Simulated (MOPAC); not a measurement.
# MNDOD(5 orbitals) (COSMO thf, active occupied 1, ci CI, root 1) run of C3H7AlOSi (SMILES C=[C]([AlH2])[SiH2]C=O)

What is the energy change on altering one bond length of C3H7AlOSi at MNDOD(5 orbitals) (COSMO thf, active occupied 1, ci CI, root 1)? 

The calculation is run with MOPAC 23.2.5.

6 further runs of the same task are left out: 2 that didn't finish, 4 set aside as unsound or not needed.

### Step 1. The molecule

C3H7AlOSi: 13 atoms, total charge 0, spin state singlet. As SMILES, `C=[C]([AlH2])[SiH2]C=O`. Geometry: a rough force-field guess. This is one conformer, not always the lowest.

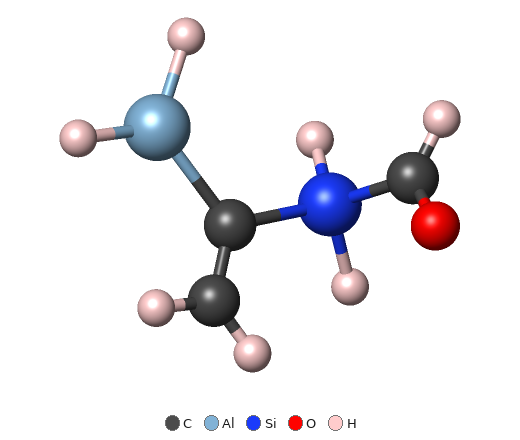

The structure, seen from a chosen angle (carbon dark grey, aluminium light blue, silicon blue, oxygen red, hydrogen pink).

### Step 2. The excited states at MNDOD(5 orbitals) (COSMO thf, active occupied 1, ci CI, root 1)

The input, c3h7alosi.mop:

```
MNDOD EPS=7.43 1SCF MECI C.I.=(5,1) AUX(PRECISION=9) THREADS=1
C3H7AlOSi charge 0

C     -1.814900    -0.389300     0.199600
C     -0.671600    -0.124100    -0.364700
Al    -0.492600     1.167700    -1.859700
Si     0.921300    -0.932900     0.297100
C      1.614900     0.125500     1.566500
O      0.983700     0.445300     2.584600
H     -1.946200    -1.030400     1.024400
H     -2.711900     0.174700    -0.192300
H     -1.733600     1.946000    -2.382300
H      0.990400     1.445000    -2.435400
H      0.479100    -2.238900     0.918100
H      1.827900    -1.153300    -0.773600
H      2.573800     0.529700     1.432500
```

Launch:

```
mopac c3h7alosi.mop
```

c3h7alosi.out:

```text
MOPAC v23.2.5
MNDOD CALCULATION RESULTS

 *  MNDOD      - The MNDOD Hamiltonian to be used
 *  C.I.=(N,M) - 1 DOUBLY FILLED LEVELS USED IN A C.I. INVOLVING 5 M.O.'S
 *  EPS=7.43   - USE COSMO IMPLICIT SOLVATION MODEL
 *  1SCF       - DO 1 SCF AND THEN STOP
 *  THREADS=1  - MULTI-THREADING NOT USED
 *  AUX        - OUTPUT AUXILIARY INFORMATION
 *  MECI       - M.E.C.I. WORKING TO BE PRINTED
MNDOD EPS=7.43 1SCF MECI C.I.=(5,1) AUX(PRECISION=9) THREADS=1
 C3H7AlOSi charge 0

   ATOM   CHEMICAL          X               Y               Z
  NUMBER   SYMBOL      (ANGSTROMS)     (ANGSTROMS)     (ANGSTROMS)

     1       C         -1.81490000  *  -0.38930000  *   0.19960000  *
     2       C         -0.67160000  *  -0.12410000  *  -0.36470000  *
     3      Al         -0.49260000  *   1.16770000  *  -1.85970000  *
     4      Si          0.92130000  *  -0.93290000  *   0.29710000  *
     5       C          1.61490000  *   0.12550000  *   1.56650000  *
     6       O          0.98370000  *   0.44530000  *   2.58460000  *
     7       H         -1.94620000  *  -1.03040000  *   1.02440000  *
     8       H         -2.71190000  *   0.17470000  *  -0.19230000  *
     9       H         -1.73360000  *   1.94600000  *  -2.38230000  *
    10       H          0.99040000  *   1.44500000  *  -2.43540000  *
    11       H          0.47910000  *  -2.23890000  *   0.91810000  *
    12       H          1.82790000  *  -1.15330000  *  -0.77360000  *
    13       H          2.57380000  *   0.52970000  *   1.43250000  *

          CARTESIAN COORDINATES

    NO.       ATOM           X           Y           Z

     1         C         -1.8149     -0.3893      0.1996
     2         C         -0.6716     -0.1241     -0.3647
     3        Al         -0.4926      1.1677     -1.8597
     4        Si          0.9213     -0.9329      0.2971
     5         C          1.6149      0.1255      1.5665
     6         O          0.9837      0.4453      2.5846
     7         H         -1.9462     -1.0304      1.0244
     8         H         -2.7119      0.1747     -0.1923
     9         H         -1.7336      1.9460     -2.3823
    10         H          0.9904      1.4450     -2.4354
    11         H          0.4791     -2.2389      0.9181
    12         H          1.8279     -1.1533     -0.7736
    13         H          2.5738      0.5297      1.4325

           Empirical Formula: C3 H7 O Al Si  =    13 atoms

      MOLECULAR POINT GROUP   :   C1

      RHF CALCULATION, NO. OF DOUBLY OCCUPIED LEVELS = 16

 -------------------------------------------------------------------------------
 MNDOD EPS=7.43 1SCF MECI C.I.=(5,1) AUX(PRECISION=9) THREADS=1
 C3H7AlOSi charge 0

     1SCF WAS SPECIFIED, SO BFGS WAS NOT USED
     SCF FIELD WAS ACHIEVED

                              MNDOD CALCULATION

          FINAL HEAT OF FORMATION =          0.96723 KCAL/MOL =       4.04690 KJ/MOL
          VAN DER WAALS AREA      =        164.23 SQUARE ANGSTROMS

          DIELECTRIC ENERGY       =         -0.36056 EV
          COSMO AREA              =        164.23 SQUARE ANGSTROMS
          COSMO VOLUME            =        167.43 CUBIC ANGSTROMS

          IONIZATION POTENTIAL    =         10.407823 EV          STATE:   1 SINGLET A
          HOMO LUMO ENERGIES (EV) =        -10.408 -0.214
          NO. OF FILLED LEVELS    =         16
          MOLECULAR WEIGHT        =        114.1547         POINT GROUP:  C1

          MOLECULAR DIMENSIONS (Angstroms)

            Atom       Atom       Distance
            H    13    H     9     5.92556
            H    10    H     7     5.12378
            H    12    O     6     3.14022

          SCF CALCULATIONS        =          2

          WALL-CLOCK TIME         =      0.027 SECONDS
          COMPUTATION TIME        =      0.028 SECONDS

   ATOM   CHEMICAL          X               Y               Z
  NUMBER   SYMBOL      (ANGSTROMS)     (ANGSTROMS)     (ANGSTROMS)

     1       C         -1.81490000  *  -0.38930000  *   0.19960000  *
     2       C         -0.67160000  *  -0.12410000  *  -0.36470000  *
     3      Al         -0.49260000  *   1.16770000  *  -1.85970000  *
     4      Si          0.92130000  *  -0.93290000  *   0.29710000  *
     5       C          1.61490000  *   0.12550000  *   1.56650000  *
     6       O          0.98370000  *   0.44530000  *   2.58460000  *
     7       H         -1.94620000  *  -1.03040000  *   1.02440000  *
     8       H         -2.71190000  *   0.17470000  *  -0.19230000  *
     9       H         -1.73360000  *   1.94600000  *  -2.38230000  *
    10       H          0.99040000  *   1.44500000  *  -2.43540000  *
    11       H          0.47910000  *  -2.23890000  *   0.91810000  *
    12       H          1.82790000  *  -1.15330000  *  -0.77360000  *
    13       H          2.57380000  *   0.52970000  *   1.43250000  *

                             CARTESIAN COORDINATES

   1    C       -1.814900000    -0.389300000     0.199600000
   2    C       -0.671600000    -0.124100000    -0.364700000
   3   Al       -0.492600000     1.167700000    -1.859700000
   4   Si        0.921300000    -0.932900000     0.297100000
   5    C        1.614900000     0.125500000     1.566500000
   6    O        0.983700000     0.445300000     2.584600000
   7    H       -1.946200000    -1.030400000     1.024400000
   8    H       -2.711900000     0.174700000    -0.192300000
   9    H       -1.733600000     1.946000000    -2.382300000
  10    H        0.990400000     1.445000000    -2.435400000
  11    H        0.479100000    -2.238900000     0.918100000
  12    H        1.827900000    -1.153300000    -0.773600000
  13    H        2.573800000     0.529700000     1.432500000

           Empirical Formula: C3 H7 O Al Si  =    13 atoms

      MOLECULAR POINT GROUP   :   C1

                  EIGENVALUES
 -43.55459 -37.11808 -26.13992 -22.06309 -18.19907 -16.98951 -15.93110 -15.30360
 -14.71028 -14.16678 -13.42421 -13.12870 -12.03814 -11.27159 -10.74623 -10.40782
  -0.21400   0.02733   1.18158   1.73129   1.85284   2.49671   2.55766   2.87771
   3.00096   3.08531   4.20802   4.39472   4.85844   6.47890   6.53834  12.07278
  12.41835  12.75595  12.98489  13.46726  13.55952  14.04920  14.21879  14.72381
  15.20486

              NET ATOMIC CHARGES AND DIPOLE CONTRIBUTIONS

  ATOM NO.   TYPE          CHARGE      No. of ELECS.   s-Pop       p-Pop       d-Pop
    1          C           0.139897        3.8601     1.20262     2.65748
    2          C          -0.646680        4.6467     1.30376     3.34292
    3         Al           0.858461        2.1415     0.82137     1.14323     0.17694
    4         Si           0.991438        3.0086     0.99084     1.73203     0.28569
    5          C           0.022971        3.9770     1.29404     2.68299
    6          O          -0.285601        6.2856     1.87606     4.40954
    7          H           0.047477        0.9525     0.95252
    8          H           0.032004        0.9680     0.96800
    9          H          -0.310438        1.3104     1.31044
   10          H          -0.320230        1.3202     1.32023
   11          H          -0.295142        1.2951     1.29514
   12          H          -0.268941        1.2689     1.26894
   13          H           0.034783        0.9652     0.96522
 DIPOLE           X         Y         Z       TOTAL
 POINT-CHG.    -0.358    -0.681    -0.920     1.199
 HYBRID         0.159     0.064    -0.001     0.171
 SUM           -0.199    -0.617    -0.921     1.127

          ATOMIC ORBITAL ELECTRON POPULATIONS

     Atom    s        px        py        pz      x^2-y^2     xz        z^2       yz        xy
    1  C   1.20262   0.91987   0.86334   0.87427
    2  C   1.30376   1.06425   1.13885   1.13982
    3 Al   0.82137   0.55495   0.27822   0.31005   0.03321   0.03862   0.03258   0.03880   0.03373
    4 Si   0.99084   0.58829   0.56691   0.57683   0.05374   0.07927   0.03956   0.06123   0.05190
    5  C   1.29404   0.91213   0.85730   0.91356
    6  O   1.87606   1.64722   1.46927   1.29305
    7  H   0.95252
    8  H   0.96800
    9  H   1.31044
   10  H   1.32023
   11  H   1.29514
   12  H   1.26894
   13  H   0.96522

          MULTI-ELECTRON CONFIGURATION INTERACTION CALCULATION

          COMPONENT OF SPIN  =  0.0

           NO OF CONFIGURATIONS CONSIDERED = 25

 CONFIGURATIONS CONSIDERED IN C.I.
 M.O. NUMBER :        16  17  18  19  20
          ENERGY

              1        1   0   0   0   0
          0.0000       1   0   0   0   0

              2        1   0   0   0   0
          5.0035       0   1   0   0   0

              3        1   0   0   0   0
          5.3694       0   0   1   0   0

              4        1   0   0   0   0
          5.5335       0   0   0   1   0

              5        1   0   0   0   0
          7.3303       0   0   0   0   1

              6        0   1   0   0   0
          5.0035       1   0   0   0   0

              7        0   1   0   0   0
         11.5094       0   1   0   0   0

              8        0   1   0   0   0
         11.7144       0   0   1   0   0

              9        0   1   0   0   0
         11.0552       0   0   0   1   0

             10        0   1   0   0   0
         13.9421       0   0   0   0   1

             11        0   0   1   0   0
          5.3694       1   0   0   0   0

             12        0   0   1   0   0
         11.7144       0   1   0   0   0

             13        0   0   1   0   0
         13.5153       0   0   1   0   0

             14        0   0   1   0   0
         10.5788       0   0   0   1   0

             15        0   0   1   0   0
         13.4017       0   0   0   0   1

             16        0   0   0   1   0
          5.5335       1   0   0   0   0

             17        0   0   0   1   0
         11.0552       0   1   0   0   0

             18        0   0   0   1   0
         10.5788       0   0   1   0   0

             19        0   0   0   1   0
         12.2538       0   0   0   1   0

             20        0   0   0   1   0
         13.3757       0   0   0   0   1

             21        0   0   0   0   1
          7.3303       1   0   0   0   0

             22        0   0   0   0   1
         13.9421       0   1   0   0   0

             23        0   0   0   0   1
         13.4017       0   0   1   0   0

             24        0   0   0   0   1
         13.3757       0   0   0   1   0

             25        0   0   0   0   1
         18.0918       0   0   0   0   1

  STATE       ENERGY (EV)        Q.N.  SPIN   SYMMETRY              POLARIZATION
         ABSOLUTE     RELATIVE                                X           Y           Z

    1+   -0.003710    0.000000     1+  SINGLET     A
    2     4.395564    4.399274     1   TRIPLET     A
    3     4.649561    4.653271     2   SINGLET     A         0.0300      0.0006      0.0005
    4     4.852684    4.856394     2   TRIPLET     A
    5     5.025293    5.029003     3   SINGLET     A         0.0314      0.0004      0.0421
    6     5.699269    5.702979     3   TRIPLET     A
    7     5.851467    5.855177     4   SINGLET     A         0.0063      0.0094      0.0174
    8     6.907602    6.911312     4   TRIPLET     A
    9     7.129078    7.132788     5   SINGLET     A         0.0002      0.0755      0.1316
   10     8.635409    8.639119     5   TRIPLET     A
   11     8.657798    8.661508     6   SINGLET     A         0.0000      0.0000      0.0000
   12     9.774782    9.778492     7   SINGLET     A         0.0000      0.0000      0.0001
   13     9.969967    9.973677     6   TRIPLET     A
   14    10.466235   10.469944     8   SINGLET     A
   15    10.504644   10.508354     7   TRIPLET     A
   16    11.454744   11.458454     8   TRIPLET     A
   17    11.530711   11.534421     9   SINGLET     A
   18    11.714487   11.718197    10   SINGLET     A
   19    11.917631   11.921341     9   TRIPLET     A
   20    11.957201   11.960911    11   SINGLET     A
   21    14.370889   14.374598    12   SINGLET     A         0.0001      0.0000      0.0001
   22    14.834880   14.838589    10   TRIPLET     A
   23    14.967093   14.970802    13   SINGLET     A         0.0000      0.0000      0.0000
   24    16.136983   16.140692    14   SINGLET     A         0.0000      0.0000      0.0001
   25    17.190731   17.194441    15   SINGLET     A         0.0000      0.0004      0.0008
           The "+" symbol indicates the root used.

 *                    *
 * JOB ENDED NORMALLY *
 *                    *

 TOTAL JOB TIME:             0.04 SECONDS

 == MOPAC DONE ==
```

It took 0.06 s on 1 thread of Arm Neoverse N1, shared host.

The roots found:

```
excited state  energy (eV)    label
            1        4.399  triplet
            2        4.653  singlet
            3        4.856  triplet
            4        5.029  singlet
            5        5.703  triplet
            6        5.855  singlet
            7        6.911  triplet
            8        7.133  singlet
            9        8.639  triplet
           10        8.662  singlet
           11        9.778  singlet
           12        9.974  triplet
           13       10.470  singlet
           14       10.508  triplet
           15       11.458  triplet
           16       11.534  singlet
           17       11.718  singlet
           18       11.921  triplet
           19       11.961  singlet
           20       14.375  singlet
```

(Part 1 of 2 ends here.)
